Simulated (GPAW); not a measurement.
# Collinear magnetic orders of 1 ML Cr on Au(111), fcc site, 3 substrate layers with GPAW, part 2 of 2

Does 1 ML Cr on Au(111), fcc site, 3 substrate layers prefer parallel or opposed moments, or none?

GPAW 26.7.0; PBE; plane waves with GPAW's PAW setups, scalar-relativistic.

So far. Step 2 (Start 1: ferro +): After 25 cycles the largest moment stands at 3.22 μB.

### 3. Order 2, typed as antiferro q=(0,1/2,0) +-

Reversing part of the moments tests the sign of the couplings between them.

This order needs a doubled cell of 8 atoms. Its mesh is chosen so that both cells sample the same points.

Input file order2.py:

```python
import json
import numpy as np
from ase import Atoms
from ase.parallel import paropen, parprint
from gpaw import GPAW

atoms = Atoms(['Au', 'Au', 'Au', 'Au', 'Au', 'Au', 'Cr', 'Cr'],
    cell=[[2.877925, 0.0, 0.0],
         [-2.877924, 4.984712, 0.0],
         [0.0, 0.0, 20.851825]],
    scaled_positions=[[0.0, 0.0, 0.335702],
         [0.0, 0.5, 0.335702],
         [0.666667, 0.1666665, 0.448393],
         [0.666667, 0.6666665, 0.448393],
         [0.333333, 0.3333335, 0.561084],
         [0.333333, 0.8333335, 0.561084],
         [0.0, 0.0, 0.664298],
         [0.0, 0.5, 0.664298]],
    pbc=True,
    magmoms=[0.0, 0.0, 0.0, 0.0, 0.0, 0.0, 2.5, -2.5])
atoms.calc = GPAW(mode={'name': 'pw', 'ecut': 500},
    xc='PBE',
    kpts={'size': (14, 7, 1), 'gamma': True},
    occupations={'name': 'fermi-dirac', 'width': 0.05},
    convergence={'density': 1e-05, 'energy': 1e-05},
    maxiter=250,
    symmetry={'tolerance': 1e-4},
    txt='order2.txt')
e = atoms.get_potential_energy(force_consistent=True)
res = {'free_energy': e, 'energy_sigma0': atoms.get_potential_energy(), 'fermi_energy': atoms.calc.get_fermi_level()}
res['moments'] = atoms.get_magnetic_moments().tolist()
res['total'] = atoms.get_magnetic_moment()
parprint('site moments (muB):', np.round(res['moments'], 3))
parprint(f"total moment: {res['total']:.3f} muB")
parprint(f'free energy: {e:.6f} eV')
atoms.calc.write('order2.gpw')
with paropen('results.json', 'w') as f:
    json.dump(res, f)
```

The run is started by

```sh
$ OMP_NUM_THREADS=1 mpirun -n 4 gpaw python order2.py > order2.log
```

Numbers of over 12 decimals in the logs are rounded to 6 here.

Output:

```text
site moments (muB): [-0.     0.     0.01  -0.01  -0.027  0.027  3.388 -3.388]
total moment: 0.000 muB
free energy: -34.321905 eV

--- order2.txt ---
Input parameters:
  mode=PW(ecut=500),
  convergence={'density': 1e-05, 'energy': 1e-05},
  kpts=MonkhorstPack(size=(14, 7, 1), gamma=True),
  maxiter=250,
  occupations=Occupations(name='fermi-dirac', width=0.05),
  symmetry=Symmetry(tolerance=0.0001),
  xc=XC(name='PBE')

Diagonalizing LCAO Hamiltonian
Converting LCAO to pw mode

         Cr
          ACr

            Au

             Au
               Au

         Au
           Au

Atoms  # Å, Bohr magnetons
|   | symbol |         x |        y |         z |    initial magnetic moments |
|---|--------|-----------|----------|-----------|-----------------------------|
| 0 |     Au |  0.000000 | 0.000000 |  6.999999 | ( 0.0000,  0.0000,  0.0000) |
| 1 |     Au | -1.438962 | 2.492356 |  6.999999 | ( 0.0000,  0.0000,  0.0000) |
| 2 |     Au |  1.438964 | 0.830785 |  9.349812 | ( 0.0000,  0.0000,  0.0000) |
| 3 |     Au |  0.000002 | 3.323141 |  9.349812 | ( 0.0000,  0.0000,  0.0000) |
| 4 |     Au | -0.000001 | 1.661571 | 11.699625 | ( 0.0000,  0.0000,  0.0000) |
| 5 |     Au | -1.438963 | 4.153927 | 11.699625 | ( 0.0000,  0.0000,  0.0000) |
| 6 |     Cr |  0.000000 | 0.000000 | 13.851826 | ( 0.0000,  0.0000,  2.5000) |
| 7 |     Cr | -1.438962 | 2.492356 | 13.851826 | ( 0.0000,  0.0000, -2.5000) |

Unit cell  # Å
| periodic |         x |        y |         z |   lengths |     angles |
|----------|-----------|----------|-----------|-----------|------------|
|      yes |  2.877925 | 0.000000 |  0.000000 |  2.877925 |  90.000000 |
|      yes | -2.877924 | 4.984712 |  0.000000 |  5.755849 |  90.000000 |
|      yes |  0.000000 | 0.000000 | 20.851825 | 20.851825 | 119.999993 |

Number of symmetries: 1

BZ-sampling:
  Number of BZ points: 98
  Number of IBZ points: 50

  Monkhorst-Pack size: [14, 7, 1]
  Monkhorst-Pack shift: [0.035714, 0.0, 0.0]

Plane wave coefficients: 7648
Cutoff: 500.0 eV

Spin-components: 2 (collinear spins)
Bands:           51
Projectors:      48
Spin-degeneracy: 1
Datatype:        complex128

Parallelization:
  kpt:    4
  domain: 1
  band:   1

Density:
  Valence electrons: 78.0
  Components: 2
  Grid points: [ 15  30 108]
  Charge: 0.0  # |e|

Potential:
  Grid points: [ 15  30 108]

[... setups left out ...]
Reference energy: -3156754.381555  # eV

eigensolver:
  PPCG
  Converge bands: occupied
  niter=2

density mixing:
  MSR1-Mixer
  Pratt-step length: 0.05
  Maximum mixing coefficient: 0.75
  Old densities: 10
  SVD Regularization: 0.005
  Good broyden scale: 1.0
  Trust region scale: 1.0
  Backstep threshold: 4.0
  History deletion threshold: 6.0
  Fourier metric: weight=20.0, sigma=0.015

occupation numbers:
  Fermi-Dirac:
    width: 0.0500  # eV

poisson solver:
  ecut: 4000.0  # eV

xc functional:
  name: PBE with 2 nearest neighbor stencil

convergence criteria:
- Maximum integral of absolute [dens]ity change: 1e-05 electrons / valence electron
- Maximum [total energy] change in last 3 cyles: 1e-05 eV / valence electron
- Maximum integral of absolute [eigenst]ate change: 4e-08 eV^2 / valence electron
maximum number of iterations: 250

SCF iterations
|iter     |      energy | eigst |  dens |  magmom |
|---------|-------------|-------|-------|---------|
|iter:   1|       0s |  -77.525963 | +0.13 |       |  +0.0000|
|iter:   2|      17s | -164.598078 | +1.31 | -0.42 |  -0.0000|
|iter:   3|      35s |  -50.420510 | +0.15 | -0.42 |  -0.0000|
|iter:   4|      52s |  -79.527300 | +0.64 | -0.71 |  +0.0000|
|iter:   5|      69s |  -35.337808 | -0.51 | -0.45 |  +0.0000|
|iter:   6|      87s |  -33.985527 | -1.36 | -1.00 |  +0.0000|
|iter:   7|     104s |  -34.031049 | -2.02 | -1.16 |  -0.0000|
|iter:   8|     122s |  -33.519625 | -2.02 | -1.19 |  +0.0000|
|iter:   9|     139s |  -33.626299 | -2.01 | -1.32 |  -0.0000|
|iter:  10|     157s |  -33.589133 | -2.12 | -1.35 |  +0.0000|
|iter:  11|     174s |  -33.747093 | -2.60 | -1.39 |  -0.0000|
|iter:  12|     192s |  -34.329044 | -1.70 | -1.50 |  +0.0000|
|iter:  13|     209s |  -34.298760 | -1.96 | -1.79 |  -0.0000|
|iter:  14|     227s |  -34.331714 | -2.21 | -1.85 |  +0.0000|
|iter:  15|     244s |  -34.309907 | -2.75 | -2.12 |  -0.0000|
|iter:  16|     262s |  -34.312920 | -3.42 | -2.48 |  +0.0000|
|iter:  17|     279s |  -34.308752 | -3.63 | -2.61 |  -0.0000|
|iter:  18|     297s |  -34.309021 | -4.48 | -2.98 |  +0.0002|
|iter:  19|     314s |  -34.309134c| -4.99 | -3.36 |  -0.0006|
|iter:  20|     332s |  -34.309048c| -5.27 | -3.25 |  +0.0000|
|iter:  21|     349s |  -34.309060c| -5.72 | -3.73 |  -0.0000|
|iter:  22|     367s |  -34.309088c| -5.92 | -3.81 |  +0.0000|
|iter:  23|     384s |  -34.309074c| -6.35 | -4.09 |  +0.0000|
|iter:  24|     402s |  -34.309075c| -6.77 | -4.43 |  +0.0000|
|iter:  25|     419s |  -34.309074c| -7.04 | -4.69 |  -0.0000|
|iter:  26|     436s |  -34.309075c| -7.23 | -4.91 |  +0.0000|
|iter:  27|     450s |  -34.309075c| -7.44c| -5.07c|  +0.0000|

Converged in 27 steps
Energy contributions relative to reference atoms: (reference = -3156754.381555)

Energy contributions:
  Kinetic:         -41.044010
  Coulomb:          27.833019
  Zero:              1.065832
  External:          0.000000
  Xc:              -22.151085
  Entropy:          -0.025661
  Spinorbit:         0.000000
  ----------------------------
  Free energy:     -34.321905
  Extrapolated:    -34.309075

dipole moment: (-16.753037, -28.985499, 0.088371)  # |e|*Ang

Total magnetic moment: (0.000000, 0.000000, 0.000000)

Local magnetic moments
|        x |        y |         z |
|----------|----------|-----------|
| 0.000000 | 0.000000 | -0.000186 |  # Au   0
| 0.000000 | 0.000000 |  0.000186 |  # Au   1
| 0.000000 | 0.000000 |  0.009816 |  # Au   2
| 0.000000 | 0.000000 | -0.009816 |  # Au   3
| 0.000000 | 0.000000 | -0.026703 |  # Au   4
| 0.000000 | 0.000000 |  0.026703 |  # Au   5
| 0.000000 | 0.000000 |  3.388047 |  # Cr   6
| 0.000000 | 0.000000 | -3.388046 |  # Cr   7

Fermi level: 1.614
Eigenvalues  # (at kpt = [0.000, 0.000, 0.000])
| band index |      eig [eV] | occ [0-1] |      eig [eV] | occ [0-1] |
|------------|---------------|-----------|---------------|-----------|
|          0 |        -7.851 |     1.000 |        -7.851 |     1.000 |
|        ... |               |           |               |           |
|         32 |        -0.272 |     1.000 |        -0.272 |     1.000 |
|         33 |         0.001 |     1.000 |         0.001 |     1.000 |
|         34 |         0.081 |     1.000 |         0.081 |     1.000 |
|         35 |         0.383 |     1.000 |         0.383 |     1.000 |
|         36 |         0.700 |     1.000 |         0.700 |     1.000 |
|         37 |         1.012 |     1.000 |         1.012 |     1.000 |
|         38 |         1.352 |     0.995 |         1.352 |     0.995 |
|         39 |         1.418 |     0.981 |         1.418 |     0.981 |
|         40 |         1.742 |     0.071 |         1.742 |     0.071 |
|         41 |         2.326 |     0.000 |         2.326 |     0.000 |
|         42 |         2.641 |     0.000 |         2.641 |     0.000 |
|         43 |         2.946 |     0.000 |         2.946 |     0.000 |
|         44 |         2.999 |     0.000 |         2.999 |     0.000 |
|         45 |         3.848 |     0.000 |         3.848 |     0.000 |
|         46 |         4.398 |     0.000 |         4.398 |     0.000 |
|         47 |         4.644 |     0.000 |         4.644 |     0.000 |
|        ... |               |           |               |           |
|         50 |         6.119 |     0.000 |         6.116 |     0.000 |

No gap
No difference between direct/indirect transitions
```

Wall time 7.9 min (4 MPI ranks of Arm Neoverse V1, shared host); peak memory 1.9 GiB; 32 min of CPU time.

Spin moment in the augmentation sphere by atom:

| atom | spin moment in the augmentation sphere (μB) |
| --- | --- |
| Au1 | 0.00 |
| Au2 | 0.00 |
| Au3 | 0.01 |
| Au4 | -0.01 |
| Au5 | -0.03 |
| Au6 | 0.03 |
| Cr7 | 3.39 |
| Cr8 | -3.39 |

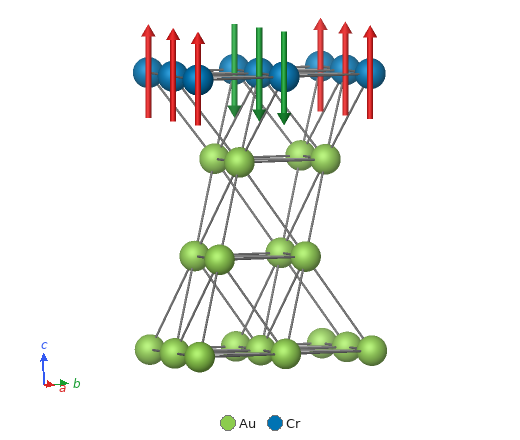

Spin moment in the augmentation sphere as arrows, the longest 3.39 μB. Up and down stand for the sign. Arrows give size and sign along the axis of quantisation, drawn up and down the page. The two directions have two colours. 2×1×1 cells are drawn. Some periodic images of atoms are drawn too.

Read from the output:

* magnetization: 0 μB
* final state: antiferromagnetic

It lies 432 meV a seeded atom under the first start, and its largest moment is 3.39 μB against 3.22 μB.

### 4. Run 3 (no spin polarisation)

This run holds no moments, which gives a state to set the others against.

Input file nospin.py:

```python
import json
import numpy as np
from ase import Atoms
from ase.parallel import paropen, parprint
from gpaw import GPAW

atoms = Atoms(['Au', 'Au', 'Au', 'Cr'],
    cell=[[2.877925, 0.0, 0.0],
         [-1.438962, 2.492356, 0.0],
         [0.0, 0.0, 20.851825]],
    scaled_positions=[[0.0, 0.0, 0.335702],
         [0.666667, 0.333333, 0.448393],
         [0.333333, 0.666667, 0.561084],
         [0.0, 0.0, 0.664298]],
    pbc=True)
atoms.calc = GPAW(mode={'name': 'pw', 'ecut': 500},
    xc='PBE',
    kpts={'size': (14, 14, 1), 'gamma': True},
    occupations={'name': 'fermi-dirac', 'width': 0.05},
    convergence={'density': 1e-05, 'energy': 1e-05},
    maxiter=250,
    symmetry={'tolerance': 1e-4},
    txt='nospin.txt')
e = atoms.get_potential_energy(force_consistent=True)
res = {'free_energy': e, 'energy_sigma0': atoms.get_potential_energy(), 'fermi_energy': atoms.calc.get_fermi_level()}
parprint(f'free energy: {e:.6f} eV')
atoms.calc.write('nospin.gpw')
with paropen('results.json', 'w') as f:
    json.dump(res, f)
```

The run is started by

```sh
$ OMP_NUM_THREADS=1 mpirun -n 4 gpaw python nospin.py > nospin.log
```

Output:

```text
free energy: -16.105198 eV

--- nospin.txt ---
Input parameters:
  mode=PW(ecut=500),
  convergence={'density': 1e-05, 'energy': 1e-05},
  kpts=MonkhorstPack(size=(14, 14, 1), gamma=True),
  maxiter=250,
  occupations=Occupations(name='fermi-dirac', width=0.05),
  symmetry=Symmetry(tolerance=0.0001),
  xc=XC(name='PBE')

Diagonalizing LCAO Hamiltonian
Converting LCAO to pw mode

       Cr

        Au

           Au

[...]
|          0 |        -7.961 |     2.000 |
|        ... |               |           |
|         14 |        -1.447 |     2.000 |
|         15 |        -1.447 |     2.000 |
|         16 |        -0.702 |     2.000 |
|         17 |        -0.702 |     2.000 |
[...]
|         24 |         2.244 |     0.000 |
|         25 |         6.121 |     0.000 |
|         26 |         6.191 |     0.000 |
|         27 |         7.806 |     0.000 |

No gap
No difference between direct/indirect transitions

[key lines of the parts left out:]
Free energy:     -16.105198
Converged in 19 steps
dipole moment: (-8.448579, -14.593769, 0.011336)  # |e|*Ang
Fermi level: 1.446
```

Run time: 22 s. Hardware: 4 MPI ranks; peak memory 0.81 GiB.

Read from the output:

```yaml
final_state: non-magnetic (no spin polarisation)
```

It lies 624 meV a seeded atom over the first start.

### 5. The states side by side

These are free energies at a smearing of 0.05 eV, so its entropy term is in the differences. They are divided by the number of seeded atoms, so that cells of unlike size compare. Wavevectors q in the names are fractions of the reciprocal vectors of the first run's cell.

Orders:

| start | final state | typed order kept | energy over the lowest (meV a seeded atom) | largest site moment (μB) | net moment (μB a primitive cell) | mesh matched | CPU time (s) |
| --- | --- | --- | --- | --- | --- | --- | --- |
| ferro + | ferromagnetic | yes | 432 | 3.222 | 3.923 | yes | 219.2 |
| antiferro q=(0,1/2,0) +- | antiferromagnetic | yes | 0 | 3.388 | 0 | yes | 1903 |
| no spin polarisation | non-magnetic | - | 1056 | 0 | 0 | yes | 86.73 |

### 6. Results

```yaml
lowest_state_found: antiferromagnetic (typed antiferro q=(0,1/2,0) +-)
largest_site_moment: 3.39 μB
next_state: ferromagnetic, 432 meV a seeded atom higher
energy_gained_by_spin_polarisation: 1056 meV a seeded atom
```

**Reading.** The lowest state found is antiferromagnetic, reached from the start antiferro q=(0,1/2,0) +-, with moments up to 3.39 μB. The next state costs 432 meV a seeded atom. Only 3 starts are shown; other collinear patterns, canted and longer-period orders are not.

[Logs and program files are shortened in this print: banners, set-up blocks, solver, clock and traceback lines can be left out without a mark of their own.]

[Logs are printed without paths, hosts, clocks, repeated set-up lines and the standing remarks that a program may print on its own settings, such as how far it seeks lower states.]

[Hosts, paths, dates, database ids (printed as entryN), source tags and the programs' standing remarks are cut or masked in the printed files.]

[Where a cell is said to come from a database of computed structures, the database is the Materials Project.]
